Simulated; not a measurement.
```xyz
6

C    -0.5814   -0.0277    0.2629
C    -0.0766   -1.2863    0.2913
Ga   -1.9556   -0.1438    1.7515
Ga    1.2975   -1.1703   -1.1974
H    -0.4627   -2.0297    1.0237
H    -0.1954    0.7157   -0.4695
```

Geometry: PBE0-D3(BJ)/def2-SVP.

Level of theory: isolated molecule in a Gaussian basis; Kohn-Sham density functional theory, functional PBE0.

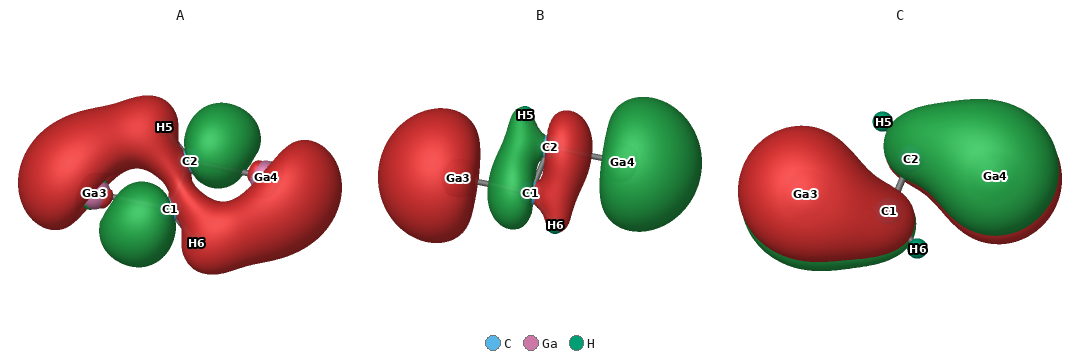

C$_{2}$H$_{2}$Ga$_{2}$. Three frontier orbitals at ±0.06 Å⁻³ᐟ² (green and red are the two phases), in no order.

Q: Which picture is the HOMO−1, the HOMO and the LUMO?

A: B is the HOMO−1 (−6.48 eV). It lies mainly on Ga4 (about 40 %), Ga3 (about 40 %), C2 (about 10 %) and C1 (about 10 %); it is symmetric in the molecular plane (an in-plane orbital: σ, lone-pair or in-plane π type); it is ungerade (odd under inversion). A is the HOMO (−5.55 eV). By Hirshfeld shares it lies mainly on Ga4 (about 25 %), Ga3 (about 25 %), C2 (about 20 %) and C1 (about 20 %); it is symmetric in the molecular plane (an in-plane orbital: σ, lone-pair or in-plane π type); it is gerade (even under inversion). C is the LUMO (−1.85 eV). It lies mainly on Ga4 (about 40 %), Ga3 (about 40 %), C2 (about 10 %) and C1 (about 10 %); it changes sign across the molecular plane (π type); it is gerade (even under inversion); π-antibonding (a node) across C1–C2.

Q: What is the HOMO–LUMO gap?

A: 3.70 eV between the orbital energies.

The run behind this (6 atoms in its input) took 9 s (wall time) on 2 threads of Arm Neoverse V1. Launch command: `dft run input.yaml --threads 2 --pin off --max-ram 4350MiB --events-out events.jsonl --progress --plain --runs-dir runs`. The host was shared with other jobs. The program was a development build.
